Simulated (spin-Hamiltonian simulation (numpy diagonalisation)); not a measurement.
# EPR of Mn⁴⁺ as the crystal turns

Each point is a computed resonance of Mn⁴⁺ at 34 GHz for one direction of the field in the zx plane; larger points absorb more strongly. Spin S = 3/2; g = 1.9990; D = −927 MHz. Nuclei are left out.

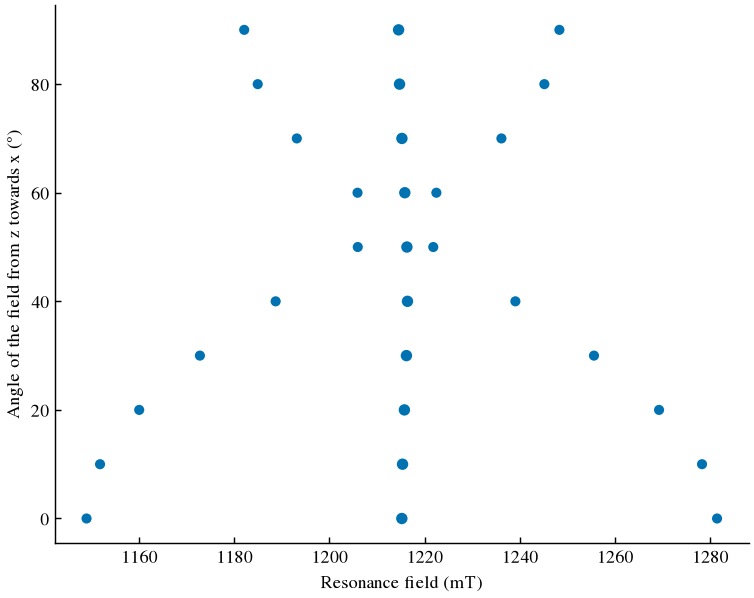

A spin of 3/2 has three allowed transitions in a strong field. With the field along z the lines run from 1148.9 to 1281.5 mT. Among the angles drawn the pattern is narrowest at 50°, near the magic angle of 54.7° at which 3 cos²θ − 1, and with it the first-order shift by D, vanishes.
